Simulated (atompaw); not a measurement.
## Pseudopotential generation for O

System: oxygen (O, Z = 8), core [He], reference valence 2s2 2p4, valence charge 6.
Method: PAW (atompaw) potential, PBE, non-relativistic, made with atompaw 4.2.0.5.

## Input
```
O 8
GGA-PBE loggrid 1500 logderivrange -4 5 226
2 2 0 0 0 0
2 1 4
0 0 0
c
v
v
2
1.35 1.20 1.30 1.15
y
0.35
n
y
3.8
n
y
-0.1
y
1.05
n
custom polynom vanderbiltortho sinc
3 1 troulliermartins
1.35
0.80
1.35
1.35
1.35
1.35
```

The lines that ask for output files, and the closing END, are left off the end of the input.

Hardware: 1 CPU thread, shared host.

Launched with:
```bash
atompaw < O.input > O.log
```

## The program's output
```
 Completed calculations for O (AE)

 Exchange-correlation type: GGA, Perdew-Burke-Ernzerhof

 Radial integration grid is logarithmic
 r0 =   9.4606701E-04 h =   7.5685361E-03   n =      1500 rmax =   8.0000000E+01

 Non-relativistic calculation

 AEatom converged in  28 iterations
   nz     =   8.00
   delta  =       1.965917492329E-17

 All Electron Orbital energies:
  n  l      occupancy      energy
  1  0      2.0000000E+00 -3.7797288E+01
  2  0      2.0000000E+00 -1.7576956E+00
  2  1      4.0000000E+00 -6.6425525E-01

 Total energy
   Total                    :     -149.89038549254246

 ---
 Completed calculations for O (SC)

 Exchange-correlation type: GGA, Perdew-Burke-Ernzerhof

 Radial integration grid is logarithmic
 r0 =   9.4606701E-04 h =   7.5685361E-03   n =      1500 rmax =   8.0000000E+01

 Non-relativistic calculation

 SCatom converged in   1 iterations
   nz     =   8.00
   delta  =       2.877234932704E-17

 Valence Electron Orbital energies:
  n  l      occupancy      energy
   2  0      2.0000000E+00 -1.7576956E+00
   2  1      4.0000000E+00 -6.6425525E-01

 Total energy
   Total                    :     -149.89038549174566
   Valence                  :      -41.12964098941210

 PAW parameters:
       lmax =            2
         rc =    1.3524235598535161
        irc =          961
   rc_shape =    1.2071788000752761
    rc_vloc =    1.3021653752953737
    rc_core =    1.1535434207955506
   Vloc: Norm-conserving Troullier-Martins with l= 3;e=   1.0000E+00
   Projector type: polynomial pseudization + Vanderbilt ortho.
   Sinc^2 compensation charge shape zeroed at   1.2072E+00

 Number of basis functions     6
 No.   n  nodes  l      Energy         Cp coeff         Occ
  1    2    1    0   -0.1757696E+01 -0.8399628E+01  0.2000000E+01
  2  999    2    0    0.3500000E+00 -0.3297053E+00  0.0000000E+00
  3    2    0    1   -0.6642553E+00 -0.1958200E+02  0.4000000E+01
  4  999    1    1    0.3800000E+01 -0.5330099E+01  0.0000000E+00
  5  999    0    2   -0.1000000E+00 -0.3948772E+04  0.0000000E+00
  6  999    1    2    0.1050000E+01 -0.2667032E+04  0.0000000E+00

 Eigenvalues of overlap operator (in the basis of projectors):
    1        1.43627178E-02
    2        1.89700105E+00
    3        7.83772656E+00
    4        3.44416285E+01
    5        7.10718745E+02
    6        2.55663251E+04

 Orbital leakage outside PAW augmentation regions
   orb  is_core?  %out_of_sphere
   1 0    T           0.00
   2 0    F          28.43
   2 1    F          36.11

 Summary of PAW energies
   Total valence energy     :    -41.12963649990893
   Smooth energy            :     18.35628295495577
   One center               :    -59.48591945486469
   Smooth kinetic           :     15.05022439463000
   Vloc energy              :     -1.23571196779050
   Smooth exch-corr         :     -5.67371021906381
   One-center xc            :    -10.86132692132680
```

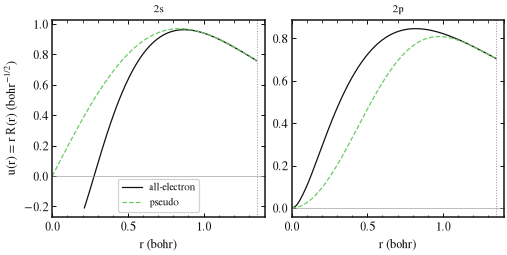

Figure 1. Partial waves u(r) = r R(r), all-electron (solid) and pseudo (dashed). Dotted lines mark the matching radii. The innermost oscillations of some all-electron curves aren't drawn. Pseudo-waves: 2s has no node; 2p has no node.

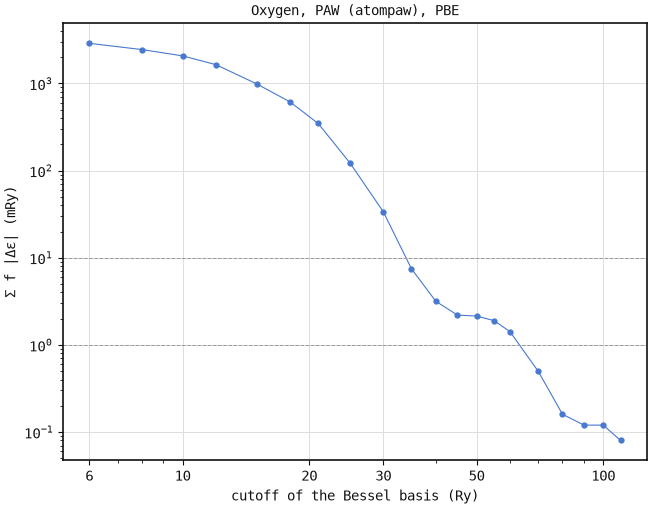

Figure 2. The pseudo-atom Hamiltonian at the reference potential is diagonalised in spherical Bessel functions (20 bohr box) up to the cutoff. Curve: occupation-weighted sum of the valence levels' distances from their values at 400 Ry.

- Cutoffs for 10 and 1 mRy in the occupation-weighted sum of levels: 35 Ry and 70 Ry, on the ladder of cutoffs that was run.
- Error at 60 Ry: about 1.4 mRy.

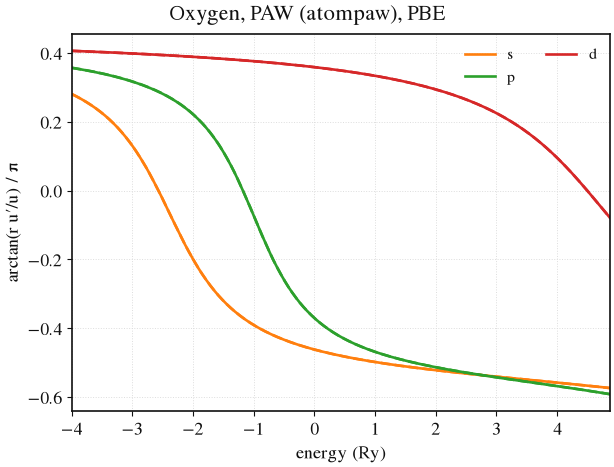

Figure 3. Unwrapped phase arctan(r u′/u) in units of π against energy, all-electron (solid) and pseudo (dashed); the pseudo phase is matched to the all-electron one at the reference energy. Here u = r R(r).

- Range over which the phases agree within 0.05 rad: s: over the whole range drawn; p: over the whole range drawn; d: over the whole range drawn.
- Poles, where the radial function vanishes at the test radius: s: all-electron at 1.1 Ry, pseudo at 1.1 Ry; p: all-electron at 1.6 Ry, pseudo at 1.6 Ry; d: all-electron at no energy in the range, pseudo at no energy in the range.
- Ghost states: the plot shows none: the two phases stay within 0.01 rad of each other in all channels drawn. The separate test gives: no ghost state below the valence levels in the s, p, d, f channels.

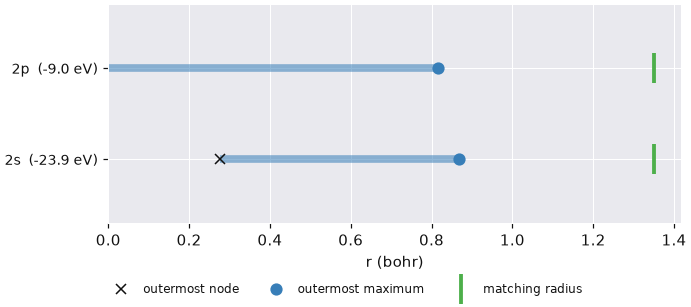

Figure 4. Outer shells of the all-electron reference atom: each bar runs from the outermost node (or the nucleus) to the outermost maximum of u(r); the tick is the radius chosen for the pseudo-wave. Shells without a tick have no pseudo-wave of their own. Levels, nodes and maxima are from ld1.x, non-relativistic.

- Radii against the shells: 2s: 1.35 bohr, outside the maximum; 2p: 1.35 bohr, outside the maximum.

## Key numbers

- outcome: generated
- cutoffs needed: 35 Ry and 70 Ry (the cutoffs, on a coarse ladder, from which the occupation-weighted sum of valence levels, in a spherical-Bessel basis at the reference potential, stays within 10 and 1 mRy of its value at 400 Ry); ghost states and empty shells don't enter this sum
- ghost test: no ghost state below the valence levels in the s, p, d, f channels (spherical-Bessel basis up to 400 Ry, 20 bohr box)
- lowest eigenvalue of the overlap operator S in a Bessel basis (separate test): 0.13 (s channel)
- overlap eigenvalues printed by atompaw (projector basis): 0.0144, 1.9, 7.84, 34.4, 711, 2.56e+04
- share of each valence orbital outside the PAW sphere: 2s 28 %, 2p 36 %
- range over which the phases arctan(r u′/u) at the test radius agree within 0.05 rad (a looser test near the poles than one of phase shifts): s: over the whole range computed; p: over the whole range computed; d: over the whole range computed
- valence energy, all-electron and PAW: −41.1296 and −41.1296 Ry

The atompaw run behind this needed 0.32 s of wall time on one thread (processor not recorded).
